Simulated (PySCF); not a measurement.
# One shape, several levels: CH3S− (SMILES C[S-])

Wanted: a comparison of 6 runs (PBE/STO-3G, SVWN5/STO-3G, r2SCAN/STO-3G, CCSDT/STO-3G, QCISD(T)/STO-3G, FCI/STO-3G) of CH3S−. The job is set up through a Python script.

The results are computed with PySCF 2.14.0.

3 further runs of the same task are left out: 3 set aside as unsound or not needed.

### Step 1. The structure to begin with

The species is CH3S− (5 atoms), meant as a singlet with charge -1. As SMILES, `C[S-]`. The C1–H3 distance was set to 2.413 Å, away from the relaxed value. At this shape a bond of the SMILES string is far longer than usual.

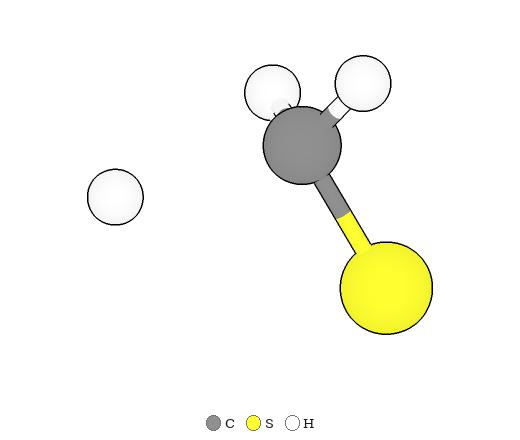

Viewed from a chosen angle; carbon grey, sulfur yellow, hydrogen white.

### Step 2. A single-point energy at PBE/STO-3G (run 1)

Contents of geometry.xyz:

```xyz
5

C      0.069171     0.857442    -0.942641
S      1.624321     0.499382    -1.786441
H     -0.264190    -0.667200     0.897190
H     -0.775159     0.756142    -1.634481
H      0.073191     1.880692    -0.547761
```

Contents of job.py:

```python
from pyscf import gto, dft

mol = gto.Mole()
mol.atom = 'geometry.xyz'
mol.verbose = 3
mol.max_memory = 1860
mol.basis = 'sto-3g'
mol.spin = 0
mol.charge = -1
mol.build()

mf = dft.RKS(mol)
mf.xc = 'pbe'
mf.grids.level = 5
mf.conv_tol = 1e-10
mf.kernel()
if not mf.converged:
    mf = mf.newton().run(mf.mo_coeff, mf.mo_occ)

e_tot = mf.e_tot
print('E = %.10f Eh' % e_tot)
```

The run is started by

```sh
$ OMP_NUM_THREADS=1 python job.py
```

Output:

```text
converged SCF energy = -432.639099583123
E = -432.6390995831 Eh
```

Wall time 4.2 s (1 thread of Intel Xeon 6975P-C (Granite Rapids), shared host); peak memory 0.19 GiB.

### Step 3. A single-point energy at SVWN5/STO-3G (run 2)

Contents of calc.py:

```python
from pyscf import gto, dft

system = gto.Mole()
system.atom = '''
C        0.069171       0.857442      -0.942641
S        1.624321       0.499382      -1.786441
H       -0.264190      -0.667200       0.897190
H       -0.775159       0.756142      -1.634481
H        0.073191       1.880692      -0.547761
'''
system.verbose = 3
system.charge = -1
system.spin = 0
system.basis = 'sto-3g'
system.max_memory = 1860
system.build()

mf = dft.RKS(system, xc='svwn')
mf.conv_tol = 1e-10
mf.grids.level = 5
mf.kernel()
if not mf.converged:
    mf = mf.newton().run(mf.mo_coeff, mf.mo_occ)

etot = mf.e_tot
print(f'total energy: {etot:.8f} hartree')
```

The run is started by

```sh
$ OMP_NUM_THREADS=1 python calc.py
```

Output:

```text
converged SCF energy = -431.067751511398
total energy: -431.06775151 hartree
```

Wall time 2.1 s (1 thread of Intel Xeon 6975P-C (Granite Rapids), shared host); peak memory 0.14 GiB.

Runs 3 to 4 aren't shown in full; the table further down has their settings and results.

### Step 4. A single-point energy at QCISD(T)/STO-3G (run 5)

Contents of run.py:

```python
from pyscf import gto, scf, cc

mol = gto.Mole()
mol.atom = '''
C        0.069171       0.857442      -0.942641
S        1.624321       0.499382      -1.786441
H       -0.264190      -0.667200       0.897190
H       -0.775159       0.756142      -1.634481
H        0.073191       1.880692      -0.547761
'''
mol.max_memory = 1860
mol.verbose = 3
mol.charge = -1
mol.basis = 'sto-3g'
mol.build()

mf = scf.RHF(mol)
mf.conv_tol = 1e-10
mf.kernel()
if not mf.converged:
    mf = mf.newton().run(mf.mo_coeff, mf.mo_occ)

mycc = cc.QCISD(mf, frozen=6)
mycc.kernel()
e_t = mycc.qcisd_t()
e_final = mycc.e_tot + e_t
print('E(%s) = %.9f' % ('QCISD(T)', e_final))
```

The run is started by

```sh
$ OMP_NUM_THREADS=1 python run.py
```

Output:

```text
converged SCF energy = -431.859968600489
E(QCISD) = -432.0362357839788  E_corr = -0.1762671834898334
QCISD(T) correction = -0.0107707958306416
E(QCISD(T)) = -432.047006580
```

Run time: 0.66 s. Hardware: 1 thread of Intel Xeon 6975P-C (Granite Rapids), shared host; peak memory 0.1 GiB.

### Step 5. The energy at FCI/STO-3G (run 6)

Contents of calc.py:

```python
from pyscf import gto, scf, mcscf
from pyscf import fci

mol = gto.Mole()
mol.atom = '''
C        0.069171       0.857442      -0.942641
S        1.624321       0.499382      -1.786441
H       -0.264190      -0.667200       0.897190
H       -0.775159       0.756142      -1.634481
H        0.073191       1.880692      -0.547761
'''
mol.spin = 0
mol.verbose = 4
mol.charge = -1
mol.basis = 'sto-3g'
mol.max_memory = 1860
mol.build()

mf = scf.RHF(mol)
mf.conv_tol = 1e-10
mf.kernel()
if not mf.converged:
    mf = mf.newton().run(mf.mo_coeff, mf.mo_occ)

cas = mcscf.CASCI(mf, mf.mo_coeff.shape[-1] - 6, (mol.nelec[0] - 6, mol.nelec[1] - 6))  # full CI above the frozen core
cas.fcisolver = fci.direct_spin0.FCI(mol)  # even spin states alone
cas.kernel()
print('<S^2> = %.4f' % cas.fcisolver.spin_square(cas.ci, cas.ncas, cas.nelecas)[0])
e_tot = cas.e_tot
print(f'total energy: {e_tot:.8f} hartree')
```

The run is started by

```sh
$ OMP_NUM_THREADS=1 python calc.py
```

Output:

```text
PySCF version 2.14.0

[INPUT] num. atoms = 5
[INPUT] num. electrons = 26
[INPUT] charge = -1
[INPUT] spin (= nelec alpha-beta = 2S) = 0
[INPUT] symmetry False subgroup None
[INPUT] Mole.unit = angstrom
[INPUT] Symbol           X                Y                Z      unit          X                Y                Z       unit  Magmom
[INPUT]  1 C      0.069171000000   0.857442000000  -0.942641000000 AA    0.130714245762   1.620330547699  -1.781333323786 Bohr   0.0
[INPUT]  2 S      1.624321000000   0.499382000000  -1.786441000000 AA    3.069521828380   0.943695211538  -3.375884227694 Bohr   0.0
[INPUT]  3 H     -0.264190000000  -0.667200000000   0.897190000000 AA   -0.499246744849  -1.260825270310   1.695443381699 Bohr   0.0
[INPUT]  4 H     -0.775159000000   0.756142000000  -1.634481000000 AA   -1.464838212992   1.428901291281  -3.088721445805 Bohr   0.0
[INPUT]  5 H      0.073191000000   1.880692000000  -0.547761000000 AA    0.138310944783   3.553992804661  -1.035118271718 Bohr   0.0

nuclear repulsion = 45.3390246613761
number of shells = 11
number of NR pGTOs = 51
number of NR cGTOs = 17
basis = sto-3g
ecp = {}

******** <class 'pyscf.scf.hf.RHF'> ********
method = RHF
initial guess = minao
damping factor = 0
level_shift factor = 0
DIIS = <class 'pyscf.scf.diis.CDIIS'>
diis_start_cycle = 1
diis_space = 8
diis_damp = 0
SCF conv_tol = 1e-10
SCF conv_tol_grad = None
SCF max_cycles = 50
direct_scf = True
direct_scf_tol = 1e-13
Set gradient conv threshold to 1e-05
Initial guess from minao.
init E= -431.479247241801
  HOMO = -0.143480198051233  LUMO = -0.00691672294119916  gap/eV = 3.71608
cycle= 1 E= -431.769949738863  delta_E= -0.291  |g|= 0.415  |ddm|= 2.69
  HOMO = 0.155232644673051  LUMO = 0.374398551396599  gap/eV = 5.96381
cycle= 2 E= -431.822130642956  delta_E= -0.0522  |g|= 0.323  |ddm|= 1.18
  HOMO = 0.141727825851432  LUMO = 0.420746611972308  gap/eV = 7.59249
cycle= 3 E= -431.859316930253  delta_E= -0.0372  |g|= 0.029  |ddm|= 0.483
  HOMO = 0.128930143781336  LUMO = 0.417198459473596  gap/eV = 7.84418
cycle= 4 E= -431.859884213232  delta_E= -0.000567  |g|= 0.00728  |ddm|= 0.066
  HOMO = 0.129173532083042  LUMO = 0.416135149304871  gap/eV = 7.80862
cycle= 5 E= -431.859942017834  delta_E= -5.78e-05  |g|= 0.00381  |ddm|= 0.0225
  HOMO = 0.128496920923133  LUMO = 0.416637415944601  gap/eV = 7.84070
cycle= 6 E= -431.859963789861  delta_E= -2.18e-05  |g|= 0.00186  |ddm|= 0.0169
  HOMO = 0.128727782562133  LUMO = 0.416761119057583  gap/eV = 7.83779
cycle= 7 E= -431.859968435364  delta_E= -4.65e-06  |g|= 0.000326  |ddm|= 0.00977
  HOMO = 0.128608057568259  LUMO = 0.416675911467859  gap/eV = 7.83873
cycle= 8 E= -431.859968597174  delta_E= -1.62e-07  |g|= 4.76e-05  |ddm|= 0.00208
  HOMO = 0.128601141145777  LUMO = 0.416672931990954  gap/eV = 7.83883
cycle= 9 E= -431.859968599983  delta_E= -2.81e-09  |g|= 1.65e-05  |ddm|= 0.000185
  HOMO = 0.128599037366546  LUMO = 0.416672863499024  gap/eV = 7.83889
cycle= 10 E= -431.859968600475  delta_E= -4.93e-10  |g|= 3.12e-06  |ddm|= 9.98e-05
  HOMO = 0.128598290909129  LUMO = 0.416672750256552  gap/eV = 7.83891
cycle= 11 E= -431.859968600488  delta_E= -1.23e-11  |g|= 3.75e-07  |ddm|= 1.83e-05
  HOMO = 0.128598325501748  LUMO = 0.41667282031577  gap/eV = 7.83891
Extra cycle  E= -431.859968600489  delta_E= -1.36e-12  |g|= 1.69e-07  |ddm|= 1.03e-06
converged SCF energy = -431.859968600489

******** <class 'pyscf.mcscf.casci.CASCI'> ********
CAS (7e+7e, 11o), ncore = 6, nvir = 0
natorb = False
canonicalization = True
sorting_mo_energy = False
******** <class 'pyscf.fci.direct_spin0.FCISolver'> ********
max. cycles = 100
conv_tol = 1e-10
davidson only = False
linear dependence = 1e-14
level shift = 0.001
max iter space = 12
nroots = 1
pspace_size = 400
spin = None
Density matrix diagonal elements [1.98568166 1.98925038 1.97488343 1.95532335 1.89801285 1.99614849
 1.62433453 0.4739398  0.052119   0.02484131 0.0254652 ]
CASCI converged
CASCI E = -432.048971753558  E(CI) = -32.6220401789711  S^2 = 0.0000000
<S^2> = 0.0000
total energy: -432.04897175 hartree
```

It took 1.1 s on 1 thread of Intel Xeon 6975P-C (Granite Rapids), shared host; peak memory 0.14 GiB.

### Step 6. All runs side by side

| run | level | integration grid | frozen core orbitals | energy (Eh) | HOMO energy (eV) | LUMO energy (eV) | HOMO–LUMO gap (eV) | wall time |
| --- | --- | --- | --- | --- | --- | --- | --- | --- |
| 1 | PBE/STO-3G | 5 | – | -432.639100 | 6.64 | 7.97 | 1.33 | 4.2 s |
| 2 | SVWN5/STO-3G | 5 | – | -431.067752 | 6.84 | 8.17 | 1.33 | 2.1 s |
| 3 | r2SCAN/STO-3G | 5 | – | -432.834680 | 6.26 | 7.78 | 1.52 | 4.5 s |
| 4 | CCSDT/STO-3G | – | 6 | -432.048690 | 3.50 | 11.34 | 7.84 | 0.77 s |
| 5 | QCISD(T)/STO-3G | – | 6 | -432.047007 | 3.50 | 11.34 | 7.84 | 0.66 s |
| 6 | FCI/STO-3G | – | 6 | -432.048972 | 3.50 | 11.34 | 7.84 | 1.1 s |

### Step 7. Outcome

| quantity | value |
| --- | --- |
| run 6: total energy | -432.04897 Eh |
| run 6: HOMO energy (Hartree–Fock orbitals) | 3.50 eV |
| run 6: LUMO energy (Hartree–Fock orbitals) | 11.34 eV |
| run 6: HOMO–LUMO gap (to an unbound level, set by the basis) | 7.84 eV |
| run 6: correlation energy (6 core orbitals frozen) | -189.0 mEh |

Against full CI in this basis: CCSDT +0.3 mEh; QCISD(T) +2.0 mEh. Over runs 1, 2, 3 the HOMO–LUMO gap runs from 1.33 eV (SVWN5/STO-3G) to 1.52 eV (r2SCAN/STO-3G). The empty levels of an anion lie above zero and hang on the basis. Totals of different functionals can't be ranked against each other. In runs 1, 2, 3, 4, 5, 6 the HOMO lies above zero, so the outermost electron may be held by the basis alone. In run 5 the T1 diagnostic is large, so a single reference may not serve. In runs 1, 2, 3, 4, 5, 6 the basis is minimal, so the values are rough. All runs together took 13 s, the longest 4.5 s.
